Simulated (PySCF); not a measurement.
# r2SCAN/6-31G run of C3H5Cl (SMILES C/C=C/Cl)

What is the vertical ionisation energy of C3H5Cl at r2SCAN/6-31G? Input form: a Python script.

The calculation is run with PySCF 2.14.0.

**1. Starting point**

C3H5Cl: 9 atoms, total charge 0, spin state singlet. As SMILES, `C/C=C/Cl`. Geometry: relaxed at GFN2-xTB.

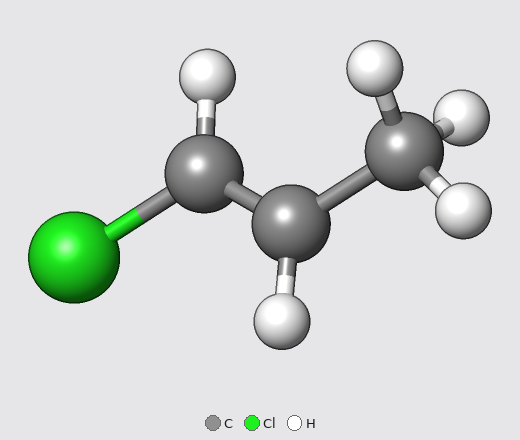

Viewed from a chosen angle; carbon grey, chlorine green, hydrogen white.

**2. A single-point energy at r2SCAN/6-31G**

Contents of geometry.xyz:

```xyz
9
C3H5Cl
C      0.140610     1.087510    -0.492640
C     -0.092750    -0.383220    -0.333480
C     -0.092240    -0.986100     0.842390
Cl    -0.364710    -2.677820     1.024010
H      0.093240     1.369940    -1.539730
H     -0.608490     1.656790     0.054850
H      1.117970     1.365390    -0.102060
H     -0.266920    -0.957740    -1.231140
H      0.073290    -0.474740     1.777790
```

Contents of calc.py:

```python
from pyscf import gto, dft

system = gto.M(
    atom='geometry.xyz',
    max_memory=1860,
    basis='6-31g',
    spin=0,
    verbose=3,
)

ks = dft.RKS(system, xc='r2scan')
ks.grids.level = 4
ks.conv_tol = 1e-10
ks.kernel()
if not ks.converged:
    ks = ks.newton().run(ks.mo_coeff, ks.mo_occ)

etot = ks.e_tot
print('E = %.10f Eh' % etot)
```

Run with:

```console
$ OMP_NUM_THREADS=1 python calc.py
```

Standard output:

```text
converged SCF energy = -577.327055346482
E = -577.3270553465 Eh
```

Run time: 12 s. Hardware: 1 thread of Arm Neoverse V1, shared host; peak memory 0.29 GiB.

**3. The doublet cation**

Contents of calc.py:

```python
from pyscf import gto, dft

molecule = gto.Mole()
molecule.atom = [
    ('C', (0.140610, 1.087510, -0.492640)),
    ('C', (-0.092750, -0.383220, -0.333480)),
    ('C', (-0.092240, -0.986100, 0.842390)),
    ('Cl', (-0.364710, -2.677820, 1.024010)),
    ('H', (0.093240, 1.369940, -1.539730)),
    ('H', (-0.608490, 1.656790, 0.054850)),
    ('H', (1.117970, 1.365390, -0.102060)),
    ('H', (-0.266920, -0.957740, -1.231140)),
    ('H', (0.073290, -0.474740, 1.777790)),
]
molecule.charge = 1
molecule.max_memory = 1860
molecule.spin = 1
molecule.basis = '6-31g'
molecule.verbose = 3
molecule.build()

calc0 = dft.UKS(molecule, xc='r2scan')
calc0.conv_tol = 1e-10
calc0.grids.level = 4
calc0.kernel()
if not calc0.converged:
    calc0 = calc0.newton().run(calc0.mo_coeff, calc0.mo_occ)

e_final = calc0.e_tot
print('E(%s) = %.9f' % ('R2SCAN', e_final))
```

Run with:

```console
$ OMP_NUM_THREADS=1 python calc.py
```

Standard output:

```text
converged SCF energy = -576.988633507062  <S^2> = 0.75221284  2S+1 = 2.0022116
E(R2SCAN) = -576.988633507
```

Run time: 26 s. Hardware: 1 thread of Arm Neoverse V1, shared host; peak memory 0.35 GiB.

**4. Summary of results**

Level: r2SCAN/6-31G.

| quantity | value |
| --- | --- |
| singlet C3H5Cl: total energy | -577.32706 Eh |
| singlet C3H5Cl: dipole moment | 2.26 D |
| singlet C3H5Cl: HOMO energy | -6.03 eV |
| singlet C3H5Cl: LUMO energy | -0.52 eV |
| singlet C3H5Cl: HOMO–LUMO gap | 5.51 eV |
| doublet cation: total energy | -576.98863 Eh |
| doublet cation: HOMO energy (highest over α and β) | -13.66 eV |
| doublet cation: LUMO energy (lowest over α and β) | -12.33 eV |
| doublet cation: ⟨S²⟩ | 0.752 |
| vertical ionisation energy (to the doublet cation) | 9.209 eV |

**Reading.** The vertical ionisation energy comes to 9.21 eV (212 kcal/mol). The negative HOMO energy of the first species, 6.03 eV, lies 3.18 eV below that difference.
